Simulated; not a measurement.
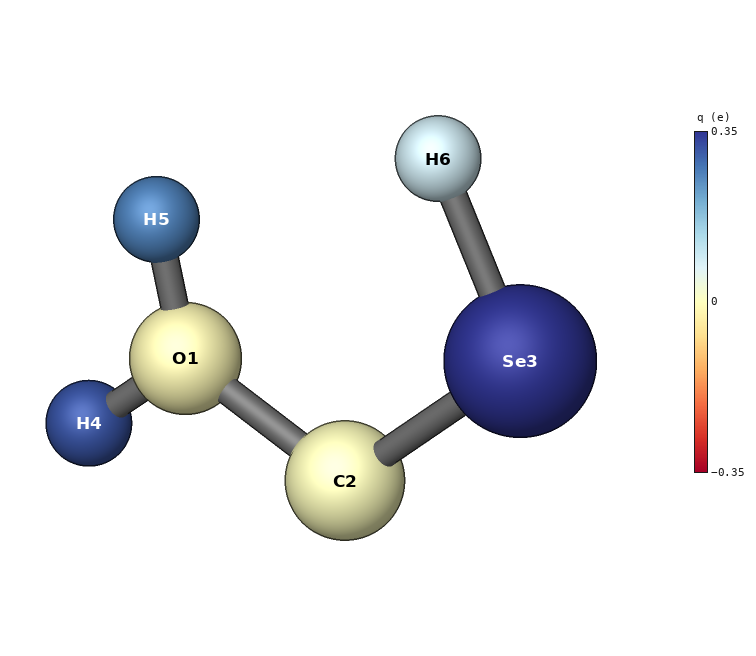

Atoms are coloured by their Mulliken charges. Charge +1, singlet. The computed structure is the end point of a PBE-D4/def2-SVP optimisation. No frequency run is at hand to confirm it as a minimum. Level of theory: RKS PBE-D4/def2-SVP.

Which atom carries the highest charge (most positive or least negative)?

Answer. Se3 (0.35 e).

And the lowest?

Answer. O1 (−0.01 e).

List the Mulliken charges.

```json
{"atom": "O1", "value (e)": "−0.01"}
{"atom": "C2", "value (e)": "0.00"}
{"atom": "Se3", "value (e)": "0.35"}
{"atom": "H4", "value (e)": "0.31"}
{"atom": "H5", "value (e)": "0.26"}
{"atom": "H6", "value (e)": "0.09"}
```

Mulliken values depend strongly on the basis set and can even reverse the polarity of a bond.

The run behind this (6 atoms in its input) needed 12 s of wall time on 2 threads of Arm Neoverse V1. The host was shared, so the time is rough. The program was a development build.
